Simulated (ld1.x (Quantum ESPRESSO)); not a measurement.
# A TM potential for Yb, from input to tests, part 2 of 2

Task: generate the file, and judge it by its errors in other configurations, its logarithmic derivatives, its ghosts and its cutoff.

ld1.x (Quantum ESPRESSO) 7.5; LDA (PW92), scalar-relativistic. Earlier steps stand in the parts before.

## (3) Transferability test

Yb.test.in

```
 &input
   title='Yb', zed=70., rel=1, dft='PW', iswitch=2,
   config='[Xe] 4f14 5d0 6s0.5 6p0'
 /
 &test
   file_pseudo='Yb.UPF', nconf=10,
   configts(1)='4f14 5d0 6s0.5 6p0',
   configts(2)='4f14 5d0 6s2 6p0',
   configts(3)='4f14 5d0 6s1 6p0',
   configts(4)='4f14 5d0 6s0 6p0',
   configts(5)='4f14 5d0 6s0 6p2',
   configts(6)='4f14 5d0 6s1.5 6p0',
   configts(7)='4f12 5d0 6s0 6p0',
   configts(8)='4f14 5d0.5 6s1.5 6p0',
   configts(9)='4f14 5d0 6s0.5 6p0', lsdts(9)=1,
   configts(10)='4f14 5d0 6s1 6p0', lsdts(10)=1
 /
```

Run with:

```
$ ld1.x < Yb.test.in > Yb.test.out
```

Yb.test.out, the pseudopotential blocks, each with the warnings that came before it:

```text
     ---------------------- Testing the pseudopotential ----------------------

     Yb
     scalar relativistic calculation

     atomic number is 70.00   valence charge is 16.00
     dft =PW   lsd =0 sic =0 latt =0  beta=0.20 tr2=1.0E-14
     mesh =1269 r(mesh) =  99.63413 xmin = -7.00 dx = 0.01250

     n l     nl             e AE (Ry)        e PS (Ry)    De AE-PS (Ry)
     4 3     4F   1(14.00)       -1.02140       -1.02140       -0.00000
     3 2     5D   1( 0.00)       -0.74226       -0.74226        0.00000
     1 0     6S   1( 0.50)       -0.91705       -0.91705        0.00000
     2 1     6P   1( 0.00)       -0.59690       -0.59690       -0.00000

     eps = 4.2E-15  iter = 10

     Etot =  -28101.446791 Ry,  -14050.723396 Ha, -382339.661352 eV
     Etotps =  -229.565953 Ry,    -114.782977 Ha,   -3123.403910 eV

     Ekin =     483.374113 Ry,     241.687056 Ha,    6576.639843 eV
     Encl =    -474.586633 Ry,    -237.293317 Ha,   -6457.080089 eV
     Ehrt =     223.984814 Ry,     111.992407 Ha,    3047.468643 eV
     Ecxc =     -28.946847 Ry,     -14.473423 Ha,    -393.841913 eV
     Epseu=    -433.391400 Ry,    -216.695700 Ha,   -5896.590392 eV

     ---------------------- End of pseudopotential test ----------------------

     Warning: n=4, l=3 expected 0 nodes, found 1
     ---------------------- Testing the pseudopotential ----------------------

     Yb
     scalar relativistic calculation

     atomic number is 70.00   valence charge is 16.00
     dft =PW   lsd =0 sic =0 latt =0  beta=0.20 tr2=1.0E-14
     mesh =1269 r(mesh) =  99.63413 xmin = -7.00 dx = 0.01250

     n l     nl             e AE (Ry)        e PS (Ry)    De AE-PS (Ry)
     4 3     4F   1(14.00)       -0.23831       -0.23104       -0.00728  !
     3 2     5D   1( 0.00)       -0.06073       -0.06219        0.00146
     1 0     6S   1( 2.00)       -0.29977       -0.30349        0.00372
     2 1     6P   1( 0.00)       -0.08490       -0.08606        0.00116

     eps = 9.8E-15  iter = 15

     Etot =  -28102.347740 Ry,  -14051.173870 Ha, -382351.919381 eV
     Etotps =  -230.473122 Ry,    -115.236561 Ha,   -3135.746567 eV
     dEtot_ae =      -0.900949 Ry
     dEtot_ps =      -0.907169 Ry,   Delta E=       0.006220 Ry

     Ekin =     482.321798 Ry,     241.160899 Ha,    6562.322368 eV
     Encl =    -486.918916 Ry,    -243.459458 Ha,   -6624.869351 eV
     Ehrt =     235.933673 Ry,     117.966837 Ha,    3210.041156 eV
     Ecxc =     -29.367823 Ry,     -14.683912 Ha,    -399.569590 eV
     Epseu=    -432.441853 Ry,    -216.220927 Ha,   -5883.671151 eV

     ---------------------- End of pseudopotential test ----------------------

     ---------------------- Testing the pseudopotential ----------------------

     Yb
     scalar relativistic calculation

     atomic number is 70.00   valence charge is 16.00
     dft =PW   lsd =0 sic =0 latt =0  beta=0.20 tr2=1.0E-14
     mesh =1269 r(mesh) =  99.63413 xmin = -7.00 dx = 0.01250

     n l     nl             e AE (Ry)        e PS (Ry)    De AE-PS (Ry)
     4 3     4F   1(14.00)       -0.73924       -0.73781       -0.00143
     3 2     5D   1( 0.00)       -0.49566       -0.49907        0.00340
     1 0     6S   1( 1.00)       -0.70215       -0.70648        0.00433
     2 1     6P   1( 0.00)       -0.41670       -0.41874        0.00205

     eps = 3.7E-16  iter = 18

     Etot =  -28101.851297 Ry,  -14050.925649 Ha, -382345.164940 eV
     Etotps =  -229.971956 Ry,    -114.985978 Ha,   -3128.927860 eV
     dEtot_ae =      -0.404506 Ry
     dEtot_ps =      -0.406003 Ry,   Delta E=       0.001497 Ry

     Ekin =     482.978566 Ry,     241.489283 Ha,    6571.258149 eV
     Encl =    -478.982320 Ry,    -239.491160 Ha,   -6516.886462 eV
     Ehrt =     228.153567 Ry,     114.076783 Ha,    3104.187417 eV
     Ecxc =     -29.083541 Ry,     -14.541771 Ha,    -395.701734 eV
     Epseu=    -433.038227 Ry,    -216.519114 Ha,   -5891.785230 eV

     ---------------------- End of pseudopotential test ----------------------

     BEWARE! Errors in PS-KS equations
     ---------------------- Testing the pseudopotential ----------------------

     Yb
     scalar relativistic calculation

     atomic number is 70.00   valence charge is 16.00
     dft =PW   lsd =0 sic =0 latt =0  beta=0.20 tr2=1.0E-14
     mesh =1269 r(mesh) =  99.63413 xmin = -7.00 dx = 0.01250

     n l     nl             e AE (Ry)        e PS (Ry)    De AE-PS (Ry)
     4 3     4F   1(14.00)       -1.32008       -1.31623       -0.00385
     3 2     5D   1( 0.00)       -0.99723       -0.98201       -0.01522  !
     1 0     6S   1( 0.00)       -1.12146       -1.10012       -0.02134  !
     2 1     6P   1( 0.00)       -0.75650       -0.74197       -0.01453  !

     eps = 5.3E-15  iter =  9

     Etot =  -28100.935796 Ry,  -14050.467898 Ha, -382332.708906 eV
     Etotps =  -229.058349 Ry,    -114.529174 Ha,   -3116.497601 eV
     dEtot_ae =       0.510995 Ry
     dEtot_ps =       0.507604 Ry,   Delta E=       0.003391 Ry

     Ekin =     483.886565 Ry,     241.943283 Ha,    6583.612111 eV
     Encl =    -470.045643 Ry,    -235.022822 Ha,   -6395.296779 eV
     Ehrt =     219.776046 Ry,     109.888023 Ha,    2990.205437 eV
     Ecxc =     -28.837355 Ry,     -14.418678 Ha,    -392.352203 eV
     Epseu=    -433.837961 Ry,    -216.918981 Ha,   -5902.666166 eV

     ---------------------- End of pseudopotential test ----------------------

     ---------------------- Testing the pseudopotential ----------------------

     Yb
     scalar relativistic calculation

     atomic number is 70.00   valence charge is 16.00
     dft =PW   lsd =0 sic =0 latt =0  beta=0.20 tr2=1.0E-14
     mesh =1269 r(mesh) =  99.63413 xmin = -7.00 dx = 0.01250

     n l     nl             e AE (Ry)        e PS (Ry)    De AE-PS (Ry)
     4 3     4F   1(14.00)       -0.46218       -0.46870        0.00652  !
     3 2     5D   1( 0.00)       -0.21717       -0.21842        0.00125
     1 0     6S   1( 0.00)       -0.42560       -0.42722        0.00162
     2 1     6P   1( 2.00)       -0.17561       -0.17694        0.00133

     eps = 6.1E-15  iter = 13

     Etot =  -28101.883519 Ry,  -14050.941759 Ha, -382345.603331 eV
     Etotps =  -230.004734 Ry,    -115.002367 Ha,   -3129.373826 eV
     dEtot_ae =      -0.436727 Ry
     dEtot_ps =      -0.438781 Ry,   Delta E=       0.002053 Ry

     Ekin =     483.500252 Ry,     241.750126 Ha,    6578.356049 eV
     Encl =    -483.516553 Ry,    -241.758276 Ha,   -6578.577834 eV
     Ehrt =     232.355147 Ry,     116.177574 Ha,    3161.352828 eV
     Ecxc =     -29.245685 Ry,     -14.622843 Ha,    -397.907821 eV
     Epseu=    -433.097895 Ry,    -216.548947 Ha,   -5892.597047 eV

     ---------------------- End of pseudopotential test ----------------------

     ---------------------- Testing the pseudopotential ----------------------

     Yb
     scalar relativistic calculation

     atomic number is 70.00   valence charge is 16.00
     dft =PW   lsd =0 sic =0 latt =0  beta=0.20 tr2=1.0E-14
     mesh =1269 r(mesh) =  99.63413 xmin = -7.00 dx = 0.01250

     n l     nl             e AE (Ry)        e PS (Ry)    De AE-PS (Ry)
     4 3     4F   1(14.00)       -0.47702       -0.47271       -0.00432
     3 2     5D   1( 0.00)       -0.26634       -0.26956        0.00322
     1 0     6S   1( 1.50)       -0.49445       -0.49924        0.00479
     2 1     6P   1( 0.00)       -0.24338       -0.24542        0.00203

     eps = 3.5E-15  iter = 13

     Etot =  -28102.149880 Ry,  -14051.074940 Ha, -382349.227369 eV
     Etotps =  -230.273045 Ry,    -115.136522 Ha,   -3133.024381 eV
     dEtot_ae =      -0.703089 Ry
     dEtot_ps =      -0.707092 Ry,   Delta E=       0.004002 Ry

     Ekin =     482.628688 Ry,     241.314344 Ha,    6566.497824 eV
     Encl =    -483.119866 Ry,    -241.559933 Ha,   -6573.180638 eV
     Ehrt =     232.166446 Ry,     116.083223 Ha,    3158.785412 eV
     Ecxc =     -29.227123 Ry,     -14.613561 Ha,    -397.655263 eV
     Epseu=    -432.721190 Ry,    -216.360595 Ha,   -5887.471716 eV

     ---------------------- End of pseudopotential test ----------------------

     Warning: n=1, l=0 expected 0 nodes, found 1
     Warning: n=2, l=1 expected 0 nodes, found 1
     ---------------------- Testing the pseudopotential ----------------------

     Yb
     scalar relativistic calculation

     atomic number is 70.00   valence charge is 16.00
     dft =PW   lsd =0 sic =0 latt =0  beta=0.20 tr2=1.0E-14
     mesh =1269 r(mesh) =  99.63413 xmin = -7.00 dx = 0.01250

     n l     nl             e AE (Ry)        e PS (Ry)    De AE-PS (Ry)
     4 3     4F   1(12.00)       -4.22876       -4.93589        0.70712  !
     3 2     5D   1( 0.00)       -2.84825       -2.91706        0.06881  !
     1 0     6S   1( 0.00)       -2.52329       -2.52329        0.00000
     2 1     6P   1( 0.00)       -1.95612       -2.48895        0.53283  !

     eps = 8.9E-15  iter =  8

     Etot =  -28095.518035 Ry,  -14047.759018 Ha, -382258.996522 eV
     Etotps =  -222.947184 Ry,    -111.473592 Ha,   -3033.350973 eV
     dEtot_ae =       5.928756 Ry
     dEtot_ps =       6.618769 Ry,   Delta E=      -0.690013 Ry

     Ekin =     442.537845 Ry,     221.268923 Ha,    6021.034118 eV
     Encl =    -415.458108 Ry,    -207.729054 Ha,   -5652.595527 eV
     Ehrt =     171.642066 Ry,      85.821033 Ha,    2335.309275 eV
     Ecxc =     -24.993663 Ry,     -12.496832 Ha,    -340.056112 eV
     Epseu=    -396.675324 Ry,    -198.337662 Ha,   -5397.042728 eV

     ---------------------- End of pseudopotential test ----------------------

     ---------------------- Testing the pseudopotential ----------------------

     Yb
     scalar relativistic calculation

     atomic number is 70.00   valence charge is 16.00
     dft =PW   lsd =0 sic =0 latt =0  beta=0.20 tr2=1.0E-14
     mesh =1269 r(mesh) =  99.63413 xmin = -7.00 dx = 0.01250

     n l     nl             e AE (Ry)        e PS (Ry)    De AE-PS (Ry)
     4 3     4F   1(14.00)       -0.22202       -0.20611       -0.01590  !
     3 2     5D   1( 0.50)       -0.05786       -0.05856        0.00070
     1 0     6S   1( 1.50)       -0.29895       -0.30191        0.00296
     2 1     6P   1( 0.00)       -0.08940       -0.09037        0.00096

     eps = 7.8E-15  iter = 20

     Etot =  -28102.227750 Ry,  -14051.113875 Ha, -382350.286838 eV
     Etotps =  -230.351895 Ry,    -115.175947 Ha,   -3134.097187 eV
     dEtot_ae =      -0.780959 Ry
     dEtot_ps =      -0.785941 Ry,   Delta E=       0.004983 Ry

     Ekin =     482.386885 Ry,     241.193443 Ha,    6563.207924 eV
     Encl =    -487.184590 Ry,    -243.592295 Ha,   -6628.484028 eV
     Ehrt =     236.288834 Ry,     118.144417 Ha,    3214.873364 eV
     Ecxc =     -29.376160 Ry,     -14.688080 Ha,    -399.683016 eV
     Epseu=    -432.466864 Ry,    -216.233432 Ha,   -5884.011432 eV

     ---------------------- End of pseudopotential test ----------------------

     ---------------------- Testing the pseudopotential ----------------------

     Yb
     scalar relativistic calculation

     atomic number is 70.00   valence charge is 16.00
     dft =PW   lsd =1 sic =0 latt =0  beta=0.20 tr2=1.0E-14
     mesh =1269 r(mesh) =  99.63413 xmin = -7.00 dx = 0.01250

     n l     nl             e AE (Ry)        e PS (Ry)    De AE-PS (Ry)
     4 3     4F   1( 7.00)       -1.02109       -1.02008       -0.00101
     3 2     5D   1( 0.00)       -0.75286       -0.75674        0.00388
     1 0     6S   1( 0.50)       -0.93272       -0.93593        0.00321
     2 1     6P   1( 0.00)       -0.61008       -0.61143        0.00135
     4 3     4F   2( 7.00)       -1.01981       -1.01877       -0.00104
     3 2     5D   2( 0.00)       -0.72782       -0.72081       -0.00701  !
     1 0     6S   2( 0.00)       -0.89516       -0.88837       -0.00679  !
     2 1     6P   2( 0.00)       -0.57709       -0.57328       -0.00380

     eps = 1.9E-15  iter =  9

     Etot =  -28101.451407 Ry,  -14050.725703 Ha, -382339.724152 eV
     Etotps =  -229.571767 Ry,    -114.785883 Ha,   -3123.483006 eV
     dEtot_ae =      -0.004616 Ry
     dEtot_ps =      -0.005813 Ry,   Delta E=       0.001198 Ry

     Ekin =     483.388341 Ry,     241.694171 Ha,    6576.833432 eV
     Encl =    -474.615073 Ry,    -237.307537 Ha,   -6457.467040 eV
     Ehrt =     224.012309 Ry,     112.006155 Ha,    3047.842732 eV
     Ecxc =     -28.954888 Ry,     -14.477444 Ha,    -393.951319 eV
     Epseu=    -433.402456 Ry,    -216.701228 Ha,   -5896.740812 eV

     ---------------------- End of pseudopotential test ----------------------

     ---------------------- Testing the pseudopotential ----------------------

     Yb
     scalar relativistic calculation

     atomic number is 70.00   valence charge is 16.00
     dft =PW   lsd =1 sic =0 latt =0  beta=0.20 tr2=1.0E-14
     mesh =1269 r(mesh) =  99.63413 xmin = -7.00 dx = 0.01250

     n l     nl             e AE (Ry)        e PS (Ry)    De AE-PS (Ry)
     4 3     4F   1( 7.00)       -0.73724       -0.73343       -0.00381
     3 2     5D   1( 0.00)       -0.51181       -0.51960        0.00779  !
     1 0     6S   1( 1.00)       -0.72493       -0.73240        0.00747  !
     2 1     6P   1( 0.00)       -0.43445       -0.43757        0.00312
     4 3     4F   2( 7.00)       -0.73500       -0.73110       -0.00389
     3 2     5D   2( 0.00)       -0.46946       -0.46252       -0.00694  !
     1 0     6S   2( 0.00)       -0.66557       -0.66092       -0.00464
     2 1     6P   2( 0.00)       -0.38584       -0.38331       -0.00252

     eps = 5.4E-15  iter = 13

     Etot =  -28101.865694 Ry,  -14050.932847 Ha, -382345.360819 eV
     Etotps =  -229.989189 Ry,    -114.994594 Ha,   -3129.162321 eV
     dEtot_ae =      -0.418903 Ry
     dEtot_ps =      -0.423235 Ry,   Delta E=       0.004332 Ry

     Ekin =     483.000592 Ry,     241.500296 Ha,    6571.557828 eV
     Encl =    -479.062206 Ry,    -239.531103 Ha,   -6517.973360 eV
     Ehrt =     228.232464 Ry,     114.116232 Ha,    3105.260861 eV
     Ecxc =     -29.106496 Ry,     -14.553248 Ha,    -396.014048 eV
     Epseu=    -433.053542 Ry,    -216.526771 Ha,   -5891.993602 eV

     ---------------------- End of pseudopotential test ----------------------
```

1 test gave no usable energy difference (4f14 5d0 6s0 6p0).

Excitation and ionisation energies from 4f14 5d0 6s0.5 6p0, with the error of the potential. Spin-polarised rows fill open shells by Hund's rule and count from the unpolarised reference. A star marks tests that logged a warning.

```csv
valence configuration,charge,ΔE all-electron (eV),error AE − PS (meV)
4f14 5d0 6s2 6p0 *,0,-12.258,+85
4f14 5d0 6s1 6p0,+1,-5.504,+20
4f14 5d0 6s0 6p2,0,-5.942,+28
4f14 5d0 6s1.5 6p0,+0.5,-9.566,+54
4f12 5d0 6s0 6p0 *,+4,80.665,-9388
4f14 5d0.5 6s1.5 6p0,0,-10.625,+68
4f14 5d0 6s0.5 6p0 (spin-polarised),+1.5,-0.063,+16
4f14 5d0 6s1 6p0 (spin-polarised),+1,-5.699,+59
```

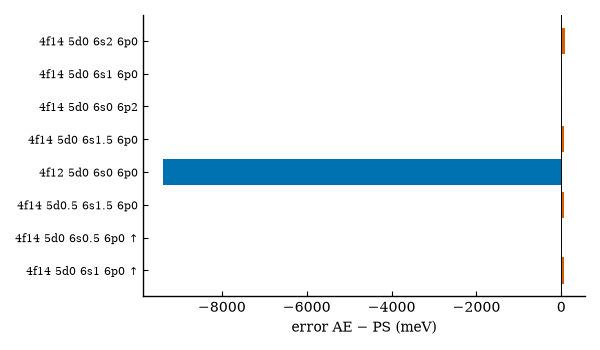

Error of the potential in each test configuration; ↑ marks spin-polarised tests.

## (4) Does it scatter like the atom?

Taken from the files of the generation run. The phase is arctan(r·u′/u) with u = r·R, unwrapped, with energies in Ry. A pole is an energy at which the radial function vanishes at the test radius. The pseudo phase is shifted by a multiple of π to meet the all-electron one at the reference energy. Levels narrower than the energy grid can be missing from the poles. The last column is the largest difference on the grid between −1 and +1 Ry.

| channel | radius (bohr) | reference (Ry) | poles AE | poles PS | window around the reference with phases within 0.05 rad (Ry) | largest difference near zero (rad) |
| --- | --- | --- | --- | --- | --- | --- |
| s | 3.30 | -0.92 | 0.39 | -2.98, 0.48 | -2.8 to 1.7 | 0.020 |
| p | 3.30 | -0.60 | -2.78, 1.49 | 0.55, 3.34 | -2.5 to -0.3 | 0.321 |
| d | 3.30 | -0.74 | -0.33, 3.54 | -0.30 | below 0.2 | 0.233 |
| f | 3.30 | -1.02 | -1.01, 2.06 | -1.01, 4.36 | -1.0 to -0.6 | 1.654 |

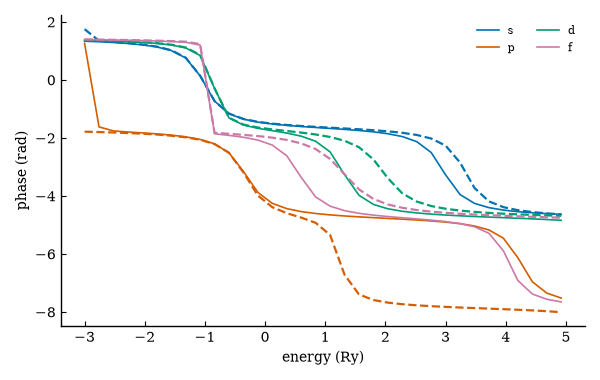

Phases by channel: all-electron solid, pseudo dashed.

## (5) Cutoff and ghost test in a Bessel basis

This step uses the generator's waves and projectors in a separate script. Basis: spherical Bessel functions vanishing at 20 bohr, q² up to the cutoff; potential fixed at the reference.

All-electron valence levels (Ry): 6s -0.9171, 5d -0.7423, 4f -1.0214, 6p -0.5969. The lowest levels of each channel (Ry) by cutoff; the last column sums, over occupied levels, occupation times the distance from the level at 400 Ry. A positive value at high cutoff is not a bound level.

| cutoff (Ry) | s #1 | s #2 | d #1 | f #1 | p #1 | Σ f·Δε (mRy) |
| --- | --- | --- | --- | --- | --- | --- |
| 8 | -2.9568 | -0.9148 | -0.6345 | -0.1713 | -0.5875 | 11901.7 |
| 15 | -2.9977 | -0.9169 | -0.7341 | -0.1713 | -0.5967 | 11900.1 |
| 25 | -2.9996 | -0.9170 | -0.7422 | -0.1714 | -0.5968 | 11899.6 |
| 40 | -3.0014 | -0.9171 | -0.7423 | -0.1714 | -0.5969 | 11899.4 |
| 55 | -3.0017 | -0.9171 | -0.7423 | -0.1714 | -0.5969 | 11899.2 |
| 90 | -3.0018 | -0.9171 | -0.7423 | -0.1715 | -0.5969 | 11897.5 |
| 120 | -3.0018 | -0.9171 | -0.7423 | -0.1727 | -0.5969 | 11881.0 |
| 180 | -3.0018 | -0.9171 | -0.7423 | -0.9364 | -0.5969 | 1189.3 |
| 260 | -3.0018 | -0.9171 | -0.7423 | -1.0207 | -0.5969 | 8.5 |
| 400 | -3.0018 | -0.9171 | -0.7423 | -1.0213 | -0.5969 | 0.0 |

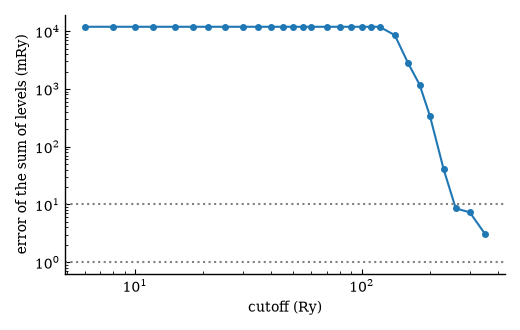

Occupation-weighted error of the valence levels against the cutoff; the dotted lines mark 10 and 1 mRy.

The sum stays within 10 mRy from 260 Ry and within 1 mRy only somewhere over 300 Ry. The sum leaves out empty levels, which can need more. Ghost test: ghost state, bound below the all-electron valence or empty levels of the same l: s at -40.8 eV.

## (6) Results

This closing draws on all 2 parts.

| quantity | value |
| --- | --- |
| cutoffs for 10 and 1 mRy, occupied levels | 260 Ry and over 300 Ry |
| bound ghosts | s at -40.84 eV |
| largest test error (AE − PS), unpolarised tests | -9388 meV, for 4f12 5d0 6s0 6p0 (one of 3 tests with a warning) (1 test unsolved) |
| largest phase difference near zero energy, channels read | 1.654 rad |

What this shows: A bound ghost (s) makes it unfit for use: electrons can fall into a state that the atom doesn't have. The worst unpolarised test, 4f12 5d0 6s0 6p0, is off by 9388 meV on 80.7 eV; by total energies transferability rates as poor. That test lies far up in energy; among those under 40 eV, nearer to bonding, the largest error is 85 meV. Of the tests 1 gave no usable energy difference, which is a warning in itself. It counts as very hard, with 260 Ry needed at the looser tolerance. The tighter tolerance needs over 300 Ry, and converged work needs a cutoff nearer that. The slowest occupied level is 4f: taken alone it needs 260 Ry to come within 1 mRy, against 10 Ry for 6s. Near zero energy the largest phase difference among the channels read is 1.65 rad, in the f channel. The pseudo curves have a pole with no partner nearby in the atom's: s at -2.98 Ry. These are tests on the free atom; a crystal test is still owed.

Time and hardware: the calculation behind this needed 2.7 s on one thread of Arm Neoverse V2. The machine was shared with other jobs.
